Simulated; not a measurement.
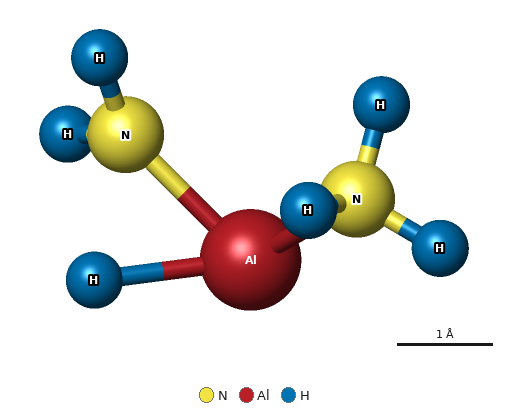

The structure as given in the input (ball-and-stick view, seen at a tilt). Sticks mark near contacts. Bond lengths as drawn: Al–H 1.69 Å, Al–N 1.86 to 2.05 Å and H–N 1.03 Å.

# AlN₂H₆ (charge +1): molecular dynamics (part 1 of 3)

- system: AlN₂H₆, charge +1
- method: RKS r2SCAN/def2-SVP

It belongs to a series of runs on one base structure; here: dynamics from the highest image of the converged band.

## The input
```yaml
crystal:
  periodic: [false, false, false]
  atoms:
    - { symbol: "N", position_ang: [-0.576396, 0.865786, -1.07858] }
    - { symbol: Al, position_ang: [-0.131143, 0.923231, 0.728462] }
    - { symbol: "N", position_ang: [0.331274, -1.055074, 1.006083] }
    - { symbol: H, position_ang: [-0.58389, 0.18225, -1.851156] }
    - { symbol: H, position_ang: [-1.01705, 1.722765, -1.435375] }
    - { symbol: H, position_ang: [0.680375, 1.681991, -0.539851] }
    - { symbol: H, position_ang: [1.194572, -1.316196, 0.509218] }
    - { symbol: H, position_ang: [-0.395956, -1.701894, 0.671715] }
    - { symbol: H, position_ang: [0.498224, -1.302858, 1.989484] }
total_charge: 1
basis:
  gaussian: { orbitals: def2-SVP }
hamiltonian:
  xc: r2scan
md:
  timestep: 0.5
  n_steps: 200
  ensemble: nve
  temperature: 300.0
  initial_velocities: maxwell_boltzmann
  seed: 9670
```

Launch command:
```bash
dft run input.yaml --threads 2 --pin off --max-ram 3072MiB --backend cpu --events-out ev --progress --plain --runs-dir out
```

## Output
```
Engine: dft, aarch64-unknown-linux-gnu
Functional definition: r2SCAN
  parameter k0 = 0.174
  parameter k1 = 0.065
  parameter a1 = 4.9479
  exchange = r2scan_x(k0 = k0, k1 = k1, a1 = a1)
  correlation = r2scan_c
885 factors; their error is unknown
mean field evaluation 1: about -9633.0711 eV, gradient 1.1e2 eV
mean field evaluation 2: about -9544.9119 eV, gradient 1.8e2 eV
mean field evaluation 4: about -9652.7940 eV, gradient 5.1e1 eV
mean field evaluation 8: about -9660.5722 eV, gradient 4.9e-1 eV
mean field evaluation 16: about -9660.5310 eV, gradient 2.3e-4 eV
mean field -9660.53098468 eV, -355.0179655439 hartree, gradient 5.5e-5 eV, S^2 0.000000; 0 other end points of the search recorded, 0 dependent functions left out
the calculation of the forces begins
reference -9660.53099610 eV, -355.0179659635 hartree; 16, 16 occupied and 60, 60 virtual orbitals, 885 factors
md step     0: t =     0.00 fs  T =   300.0 K  F+E_penalty+E_count = -9660.53098468 eV  E_kin = 0.271446 eV  conserved = -9660.25953868 eV  (29 SCF iters)
these checks for a lower state are left out or cut short: starts, cluster_reference, orbital_swaps, neighbouring_geometries, increment
885 factors; their error is unknown
mean field -9660.51768017 eV, -355.0174766123 hartree, gradient 2.5e-5 eV, S^2 0.000000; 0 other end points of the search recorded, 0 dependent functions left out
the calculation of the forces begins
reference -9660.51769159 eV, -355.0174770318 hartree; 16, 16 occupied and 60, 60 virtual orbitals, 885 factors
md step     1: t =     0.50 fs  T =   285.6 K  F+E_penalty+E_count = -9660.51768017 eV  E_kin = 0.258428 eV  conserved = -9660.25925180 eV  (31 SCF iters)
[... from here on the SCF iterations and repeated set-up lines of each step are left out, up to the last step ...]
md step     2: t =     1.00 fs  T =   248.0 K  F+E_penalty+E_count = -9660.48275331 eV  E_kin = 0.224389 eV  conserved = -9660.25836447 eV  (31 SCF iters)
md step     3: t =     1.50 fs  T =   202.1 K  F+E_penalty+E_count = -9660.44014282 eV  E_kin = 0.182904 eV  conserved = -9660.25723863 eV  (31 SCF iters)
md step     4: t =     2.00 fs  T =   166.7 K  F+E_penalty+E_count = -9660.40727137 eV  E_kin = 0.150848 eV  conserved = -9660.25642317 eV  (31 SCF iters)
md step     5: t =     2.50 fs  T =   155.1 K  F+E_penalty+E_count = -9660.39668129 eV  E_kin = 0.140340 eV  conserved = -9660.25634117 eV  (31 SCF iters)
md step     6: t =     3.00 fs  T =   168.7 K  F+E_penalty+E_count = -9660.40968154 eV  E_kin = 0.152680 eV  conserved = -9660.25700172 eV  (31 SCF iters)
md step     7: t =     3.50 fs  T =   196.9 K  F+E_penalty+E_count = -9660.43616932 eV  E_kin = 0.178160 eV  conserved = -9660.25800921 eV  (31 SCF iters)
md step     8: t =     4.00 fs  T =   222.9 K  F+E_penalty+E_count = -9660.46051360 eV  E_kin = 0.201659 eV  conserved = -9660.25885442 eV  (31 SCF iters)
md step     9: t =     4.50 fs  T =   232.2 K  F+E_penalty+E_count = -9660.46932622 eV  E_kin = 0.210123 eV  conserved = -9660.25920282 eV  (31 SCF iters)
md step    10: t =     5.00 fs  T =   218.6 K  F+E_penalty+E_count = -9660.45680185 eV  E_kin = 0.197818 eV  conserved = -9660.25898390 eV  (31 SCF iters)
md step    11: t =     5.50 fs  T =   185.4 K  F+E_penalty+E_count = -9660.42606298 eV  E_kin = 0.167737 eV  conserved = -9660.25832549 eV  (31 SCF iters)
md step    12: t =     6.00 fs  T =   143.5 K  F+E_penalty+E_count = -9660.38727926 eV  E_kin = 0.129811 eV  conserved = -9660.25746852 eV  (31 SCF iters)
md step    13: t =     6.50 fs  T =   107.3 K  F+E_penalty+E_count = -9660.35383985 eV  E_kin = 0.097130 eV  conserved = -9660.25671005 eV  (32 SCF iters)
md step    14: t =     7.00 fs  T =    89.8 K  F+E_penalty+E_count = -9660.33760228 eV  E_kin = 0.081270 eV  conserved = -9660.25633229 eV  (32 SCF iters)
md step    15: t =     7.50 fs  T =    97.2 K  F+E_penalty+E_count = -9660.34445153 eV  E_kin = 0.087957 eV  conserved = -9660.25649406 eV  (31 SCF iters)
md step    16: t =     8.00 fs  T =   126.8 K  F+E_penalty+E_count = -9660.37184793 eV  E_kin = 0.114701 eV  conserved = -9660.25714690 eV  (31 SCF iters)
md step    17: t =     8.50 fs  T =   167.5 K  F+E_penalty+E_count = -9660.40959757 eV  E_kin = 0.151545 eV  conserved = -9660.25805256 eV  (31 SCF iters)
md step    18: t =     9.00 fs  T =   204.1 K  F+E_penalty+E_count = -9660.44358342 eV  E_kin = 0.184698 eV  conserved = -9660.25888555 eV  (30 SCF iters)
md step    19: t =     9.50 fs  T =   222.8 K  F+E_penalty+E_count = -9660.46091538 eV  E_kin = 0.201575 eV  conserved = -9660.25934013 eV  (31 SCF iters)
md step    20: t =    10.00 fs  T =   216.1 K  F+E_penalty+E_count = -9660.45477908 eV  E_kin = 0.195567 eV  conserved = -9660.25921252 eV  (31 SCF iters)
md step    21: t =    10.50 fs  T =   186.9 K  F+E_penalty+E_count = -9660.42756179 eV  E_kin = 0.169072 eV  conserved = -9660.25849020 eV  (31 SCF iters)
md step    22: t =    11.00 fs  T =   147.4 K  F+E_penalty+E_count = -9660.39083279 eV  E_kin = 0.133398 eV  conserved = -9660.25743511 eV  (32 SCF iters)
md step    23: t =    11.50 fs  T =   115.5 K  F+E_penalty+E_count = -9660.36107956 eV  E_kin = 0.104536 eV  conserved = -9660.25654374 eV  (32 SCF iters)
md step    24: t =    12.00 fs  T =   105.8 K  F+E_penalty+E_count = -9660.35204897 eV  E_kin = 0.095753 eV  conserved = -9660.25629634 eV  (32 SCF iters)
md step    25: t =    12.50 fs  T =   122.3 K  F+E_penalty+E_count = -9660.36753168 eV  E_kin = 0.110701 eV  conserved = -9660.25683026 eV  (32 SCF iters)
md step    26: t =    13.00 fs  T =   156.4 K  F+E_penalty+E_count = -9660.39932207 eV  E_kin = 0.141484 eV  conserved = -9660.25783801 eV  (32 SCF iters)
md step    27: t =    13.50 fs  T =   191.2 K  F+E_penalty+E_count = -9660.43181160 eV  E_kin = 0.173018 eV  conserved = -9660.25879329 eV  (32 SCF iters)
md step    28: t =    14.00 fs  T =   210.8 K  F+E_penalty+E_count = -9660.44997267 eV  E_kin = 0.190695 eV  conserved = -9660.25927756 eV  (32 SCF iters)
md step    29: t =    14.50 fs  T =   206.4 K  F+E_penalty+E_count = -9660.44591683 eV  E_kin = 0.186772 eV  conserved = -9660.25914516 eV  (32 SCF iters)
md step    30: t =    15.00 fs  T =   180.0 K  F+E_penalty+E_count = -9660.42137130 eV  E_kin = 0.162871 eV  conserved = -9660.25850078 eV  (32 SCF iters)
md step    31: t =    15.50 fs  T =   142.1 K  F+E_penalty+E_count = -9660.38619206 eV  E_kin = 0.128585 eV  conserved = -9660.25760727 eV  (32 SCF iters)
md step    32: t =    16.00 fs  T =   107.7 K  F+E_penalty+E_count = -9660.35425255 eV  E_kin = 0.097456 eV  conserved = -9660.25679664 eV  (32 SCF iters)
md step    33: t =    16.50 fs  T =    90.4 K  F+E_penalty+E_count = -9660.33819314 eV  E_kin = 0.081825 eV  conserved = -9660.25636807 eV  (32 SCF iters)
md step    34: t =    17.00 fs  T =    97.5 K  F+E_penalty+E_count = -9660.34471987 eV  E_kin = 0.088247 eV  conserved = -9660.25647270 eV  (32 SCF iters)
md step    35: t =    17.50 fs  T =   127.3 K  F+E_penalty+E_count = -9660.37223052 eV  E_kin = 0.115179 eV  conserved = -9660.25705167 eV  (32 SCF iters)
md step    36: t =    18.00 fs  T =   170.0 K  F+E_penalty+E_count = -9660.41169672 eV  E_kin = 0.153818 eV  conserved = -9660.25787869 eV  (32 SCF iters)
md step    37: t =    18.50 fs  T =   211.7 K  F+E_penalty+E_count = -9660.45019380 eV  E_kin = 0.191531 eV  conserved = -9660.25866272 eV  (30 SCF iters)
md step    38: t =    19.00 fs  T =   239.2 K  F+E_penalty+E_count = -9660.47553916 eV  E_kin = 0.216409 eV  conserved = -9660.25913045 eV  (32 SCF iters)
md step    39: t =    19.50 fs  T =   244.9 K  F+E_penalty+E_count = -9660.48067455 eV  E_kin = 0.221594 eV  conserved = -9660.25908042 eV  (32 SCF iters)
md step    40: t =    20.00 fs  T =   230.2 K  F+E_penalty+E_count = -9660.46678484 eV  E_kin = 0.208325 eV  conserved = -9660.25846002 eV  (32 SCF iters)
md step    41: t =    20.50 fs  T =   206.1 K  F+E_penalty+E_count = -9660.44391005 eV  E_kin = 0.186447 eV  conserved = -9660.25746286 eV  (32 SCF iters)
md step    42: t =    21.00 fs  T =   189.2 K  F+E_penalty+E_count = -9660.42770490 eV  E_kin = 0.171170 eV  conserved = -9660.25653520 eV  (32 SCF iters)
md step    43: t =    21.50 fs  T =   194.9 K  F+E_penalty+E_count = -9660.43250744 eV  E_kin = 0.176335 eV  conserved = -9660.25617202 eV  (32 SCF iters)
md step    44: t =    22.00 fs  T =   229.1 K  F+E_penalty+E_count = -9660.46389386 eV  E_kin = 0.207307 eV  conserved = -9660.25658673 eV  (32 SCF iters)
md step    45: t =    22.50 fs  T =   285.1 K  F+E_penalty+E_count = -9660.51553153 eV  E_kin = 0.257986 eV  conserved = -9660.25754542 eV  (31 SCF iters)
md step    46: t =    23.00 fs  T =   347.2 K  F+E_penalty+E_count = -9660.57269814 eV  E_kin = 0.314164 eV  conserved = -9660.25853378 eV  (32 SCF iters)
md step    47: t =    23.50 fs  T =   398.9 K  F+E_penalty+E_count = -9660.62006172 eV  E_kin = 0.360974 eV  conserved = -9660.25908798 eV  (33 SCF iters)
md step    48: t =    24.00 fs  T =   430.9 K  F+E_penalty+E_count = -9660.64887160 eV  E_kin = 0.389863 eV  conserved = -9660.25900836 eV  (33 SCF iters)
md step    49: t =    24.50 fs  T =   444.1 K  F+E_penalty+E_count = -9660.66022312 eV  E_kin = 0.401846 eV  conserved = -9660.25837698 eV  (32 SCF iters)
md step    50: t =    25.00 fs  T =   449.2 K  F+E_penalty+E_count = -9660.66391270 eV  E_kin = 0.406440 eV  conserved = -9660.25747225 eV  (32 SCF iters)
md step    51: t =    25.50 fs  T =   461.4 K  F+E_penalty+E_count = -9660.67411472 eV  E_kin = 0.417460 eV  conserved = -9660.25665472 eV  (31 SCF iters)
md step    52: t =    26.00 fs  T =   494.6 K  F+E_penalty+E_count = -9660.70372995 eV  E_kin = 0.447499 eV  conserved = -9660.25623081 eV  (32 SCF iters)
md step    53: t =    26.50 fs  T =   556.2 K  F+E_penalty+E_count = -9660.75958474 eV  E_kin = 0.503257 eV  conserved = -9660.25632724 eV  (32 SCF iters)
md step    54: t =    27.00 fs  T =   644.9 K  F+E_penalty+E_count = -9660.84039664 eV  E_kin = 0.583539 eV  conserved = -9660.25685775 eV  (32 SCF iters)
md step    55: t =    27.50 fs  T =   752.0 K  F+E_penalty+E_count = -9660.93803700 eV  E_kin = 0.680436 eV  conserved = -9660.25760050 eV  (32 SCF iters)
md step    56: t =    28.00 fs  T =   865.0 K  F+E_penalty+E_count = -9661.04098135 eV  E_kin = 0.782675 eV  conserved = -9660.25830589 eV  (30 SCF iters)
md step    57: t =    28.50 fs  T =   972.1 K  F+E_penalty+E_count = -9661.13831699 eV  E_kin = 0.879559 eV  conserved = -9660.25875811 eV  (31 SCF iters)
md step    58: t =    29.00 fs  T =  1065.9 K  F+E_penalty+E_count = -9661.22326145 eV  E_kin = 0.964462 eV  conserved = -9660.25879923 eV  (31 SCF iters)
md step    59: t =    29.50 fs  T =  1146.4 K  F+E_penalty+E_count = -9661.29565237 eV  E_kin = 1.037275 eV  conserved = -9660.25837769 eV  (31 SCF iters)
md step    60: t =    30.00 fs  T =  1221.2 K  F+E_penalty+E_count = -9661.36258474 eV  E_kin = 1.104952 eV  conserved = -9660.25763290 eV  (31 SCF iters)
md step    61: t =    30.50 fs  T =  1303.2 K  F+E_penalty+E_count = -9661.43604974 eV  E_kin = 1.179135 eV  conserved = -9660.25691479 eV  (31 SCF iters)
md step    62: t =    31.00 fs  T =  1404.5 K  F+E_penalty+E_count = -9661.52745331 eV  E_kin = 1.270806 eV  conserved = -9660.25664711 eV  (30 SCF iters)
md step    63: t =    31.50 fs  T =  1529.8 K  F+E_penalty+E_count = -9661.64122203 eV  E_kin = 1.384162 eV  conserved = -9660.25705990 eV  (30 SCF iters)
md step    64: t =    32.00 fs  T =  1672.6 K  F+E_penalty+E_count = -9661.77140221 eV  E_kin = 1.513388 eV  conserved = -9660.25801383 eV  (31 SCF iters)
md step    65: t =    32.50 fs  T =  1817.7 K  F+E_penalty+E_count = -9661.90378735 eV  E_kin = 1.644707 eV  conserved = -9660.25907997 eV  (30 SCF iters)
md step    66: t =    33.00 fs  T =  1948.0 K  F+E_penalty+E_count = -9662.02238991 eV  E_kin = 1.762581 eV  conserved = -9660.25980870 eV  (30 SCF iters)
md step    67: t =    33.50 fs  T =  2051.7 K  F+E_penalty+E_count = -9662.11634336 eV  E_kin = 1.856385 eV  conserved = -9660.25995836 eV  (31 SCF iters)
md step    68: t =    34.00 fs  T =  2126.6 K  F+E_penalty+E_count = -9662.18371641 eV  E_kin = 1.924149 eV  conserved = -9660.25956767 eV  (30 SCF iters)
md step    69: t =    34.50 fs  T =  2179.6 K  F+E_penalty+E_count = -9662.23100095 eV  E_kin = 1.972105 eV  conserved = -9660.25889644 eV  (30 SCF iters)
md step    70: t =    35.00 fs  T =  2222.3 K  F+E_penalty+E_count = -9662.26909544 eV  E_kin = 2.010795 eV  conserved = -9660.25830013 eV  (30 SCF iters)
md step    71: t =    35.50 fs  T =  2265.4 K  F+E_penalty+E_count = -9662.30783640 eV  E_kin = 2.049786 eV  conserved = -9660.25805045 eV  (30 SCF iters)
md step    72: t =    36.00 fs  T =  2313.8 K  F+E_penalty+E_count = -9662.35176211 eV  E_kin = 2.093546 eV  conserved = -9660.25821611 eV  (30 SCF iters)
md step    73: t =    36.50 fs  T =  2365.4 K  F+E_penalty+E_count = -9662.39891757 eV  E_kin = 2.140238 eV  conserved = -9660.25867933 eV  (30 SCF iters)
md step    74: t =    37.00 fs  T =  2413.0 K  F+E_penalty+E_count = -9662.44257325 eV  E_kin = 2.183338 eV  conserved = -9660.25923557 eV  (29 SCF iters)
md step    75: t =    37.50 fs  T =  2447.6 K  F+E_penalty+E_count = -9662.47436106 eV  E_kin = 2.214663 eV  conserved = -9660.25969836 eV  (29 SCF iters)
md step    76: t =    38.00 fs  T =  2461.7 K  F+E_penalty+E_count = -9662.48732413 eV  E_kin = 2.227405 eV  conserved = -9660.25991950 eV  (28 SCF iters)
md step    77: t =    38.50 fs  T =  2451.9 K  F+E_penalty+E_count = -9662.47833981 eV  E_kin = 2.218538 eV  conserved = -9660.25980217 eV  (29 SCF iters)
md step    78: t =    39.00 fs  T =  2420.7 K  F+E_penalty+E_count = -9662.44965090 eV  E_kin = 2.190317 eV  conserved = -9660.25933425 eV  (29 SCF iters)
md step    79: t =    39.50 fs  T =  2376.5 K  F+E_penalty+E_count = -9662.40896199 eV  E_kin = 2.150325 eV  conserved = -9660.25863745 eV  (29 SCF iters)
md step    80: t =    40.00 fs  T =  2331.3 K  F+E_penalty+E_count = -9662.36742279 eV  E_kin = 2.109451 eV  conserved = -9660.25797133 eV  (28 SCF iters)
md step    81: t =    40.50 fs  T =  2296.5 K  F+E_penalty+E_count = -9662.33557156 eV  E_kin = 2.077939 eV  conserved = -9660.25763292 eV  (28 SCF iters)
md step    82: t =    41.00 fs  T =  2277.8 K  F+E_penalty+E_count = -9662.31879202 eV  E_kin = 2.060999 eV  conserved = -9660.25779352 eV  (28 SCF iters)
md step    83: t =    41.50 fs  T =  2272.7 K  F+E_penalty+E_count = -9662.31477608 eV  E_kin = 2.056410 eV  conserved = -9660.25836610 eV  (28 SCF iters)
md step    84: t =    42.00 fs  T =  2272.1 K  F+E_penalty+E_count = -9662.31489965 eV  E_kin = 2.055871 eV  conserved = -9660.25902826 eV  (28 SCF iters)
md step    85: t =    42.50 fs  T =  2265.3 K  F+E_penalty+E_count = -9662.30911039 eV  E_kin = 2.049699 eV  conserved = -9660.25941110 eV  (28 SCF iters)
md step    86: t =    43.00 fs  T =  2246.0 K  F+E_penalty+E_count = -9662.29152491 eV  E_kin = 2.032210 eV  conserved = -9660.25931465 eV  (28 SCF iters)
md step    87: t =    43.50 fs  T =  2215.5 K  F+E_penalty+E_count = -9662.26348230 eV  E_kin = 2.004668 eV  conserved = -9660.25881406 eV  (28 SCF iters)
md step    88: t =    44.00 fs  T =  2181.9 K  F+E_penalty+E_count = -9662.23246232 eV  E_kin = 1.974267 eV  conserved = -9660.25819546 eV  (28 SCF iters)
md step    89: t =    44.50 fs  T =  2155.1 K  F+E_penalty+E_count = -9662.20777657 eV  E_kin = 1.949995 eV  conserved = -9660.25778110 eV  (28 SCF iters)
md step    90: t =    45.00 fs  T =  2141.8 K  F+E_penalty+E_count = -9662.19567620 eV  E_kin = 1.937930 eV  conserved = -9660.25774660 eV  (28 SCF iters)
md step    91: t =    45.50 fs  T =  2142.5 K  F+E_penalty+E_count = -9662.19662547 eV  E_kin = 1.938575 eV  conserved = -9660.25805031 eV  (28 SCF iters)
md step    92: t =    46.00 fs  T =  2152.1 K  F+E_penalty+E_count = -9662.20580701 eV  E_kin = 1.947291 eV  conserved = -9660.25851579 eV  (28 SCF iters)
md step    93: t =    46.50 fs  T =  2162.6 K  F+E_penalty+E_count = -9662.21574380 eV  E_kin = 1.956785 eV  conserved = -9660.25895927 eV  (28 SCF iters)
md step    94: t =    47.00 fs  T =  2166.1 K  F+E_penalty+E_count = -9662.21916920 eV  E_kin = 1.959911 eV  conserved = -9660.25925867 eV  (28 SCF iters)
md step    95: t =    47.50 fs  T =  2157.0 K  F+E_penalty+E_count = -9662.21102375 eV  E_kin = 1.951665 eV  conserved = -9660.25935897 eV  (28 SCF iters)
md step    96: t =    48.00 fs  T =  2133.1 K  F+E_penalty+E_count = -9662.18937997 eV  E_kin = 1.930115 eV  conserved = -9660.25926535 eV  (28 SCF iters)
md step    97: t =    48.50 fs  T =  2095.8 K  F+E_penalty+E_count = -9662.15535467 eV  E_kin = 1.896313 eV  conserved = -9660.25904171 eV  (28 SCF iters)
md step    98: t =    49.00 fs  T =  2048.3 K  F+E_penalty+E_count = -9662.11209413 eV  E_kin = 1.853310 eV  conserved = -9660.25878392 eV  (28 SCF iters)
md step    99: t =    49.50 fs  T =  1994.5 K  F+E_penalty+E_count = -9662.06321887 eV  E_kin = 1.804630 eV  conserved = -9660.25858916 eV  (28 SCF iters)
md step   100: t =    50.00 fs  T =  1937.1 K  F+E_penalty+E_count = -9662.01127297 eV  E_kin = 1.752747 eV  conserved = -9660.25852559 eV  (28 SCF iters)
md step   101: t =    50.50 fs  T =  1876.6 K  F+E_penalty+E_count = -9661.95661904 eV  E_kin = 1.697997 eV  conserved = -9660.25862203 eV  (28 SCF iters)
md step   102: t =    51.00 fs  T =  1810.6 K  F+E_penalty+E_count = -9661.89707248 eV  E_kin = 1.638245 eV  conserved = -9660.25882742 eV  (28 SCF iters)
md step   103: t =    51.50 fs  T =  1734.9 K  F+E_penalty+E_count = -9661.82880679 eV  E_kin = 1.569816 eV  conserved = -9660.25899127 eV  (28 SCF iters)
md step   104: t =    52.00 fs  T =  1646.5 K  F+E_penalty+E_count = -9661.74872982 eV  E_kin = 1.489800 eV  conserved = -9660.25893007 eV  (29 SCF iters)
md step   105: t =    52.50 fs  T =  1545.8 K  F+E_penalty+E_count = -9661.65723308 eV  E_kin = 1.398658 eV  conserved = -9660.25857495 eV  (29 SCF iters)
md step   106: t =    53.00 fs  T =  1438.0 K  F+E_penalty+E_count = -9661.55921985 eV  E_kin = 1.301173 eV  conserved = -9660.25804710 eV  (29 SCF iters)
md step   107: t =    53.50 fs  T =  1331.5 K  F+E_penalty+E_count = -9661.46232277 eV  E_kin = 1.204740 eV  conserved = -9660.25758319 eV  (29 SCF iters)
md step   108: t =    54.00 fs  T =  1233.4 K  F+E_penalty+E_count = -9661.37339603 eV  E_kin = 1.116028 eV  conserved = -9660.25736836 eV  (30 SCF iters)
```

The r2SCAN/def2-SVP dynamics run behind this (9 atoms in its input) took 4.8 min (wall time) on 2 threads of Arm Neoverse V2, with a peak memory of 0.16 GiB. The host was shared, so the time is rough. The program was a development build.
